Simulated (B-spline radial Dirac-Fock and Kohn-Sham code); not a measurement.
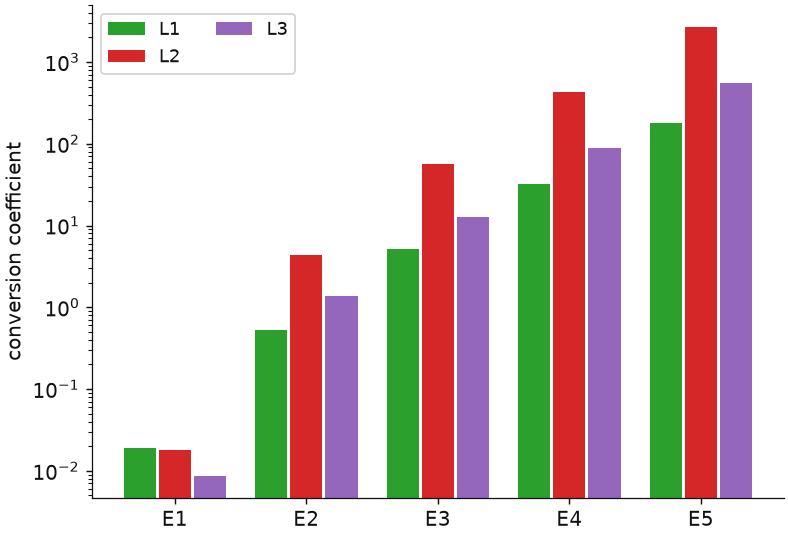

Fig. 1. Internal conversion coefficients by shell for electric multipoles at a transition energy of 172 keV (K and L shells). The figure is for flerovium (Z = 114). The calculation used a Dirac–Hartree–Slater potential of the neutral atom, no hole, surface-current nucleus (a B-spline radial atomic code).

Summarise the result.

The shells shown sum to 0.0459 (E1), 6.27 (E2), 74.7 (E3), 552 (E4), 3400 (E5). The largest bar is L1 for E1, L2 for E2, L2 for E3, L2 for E4, L2 for E5. The K shell is closed at this energy.
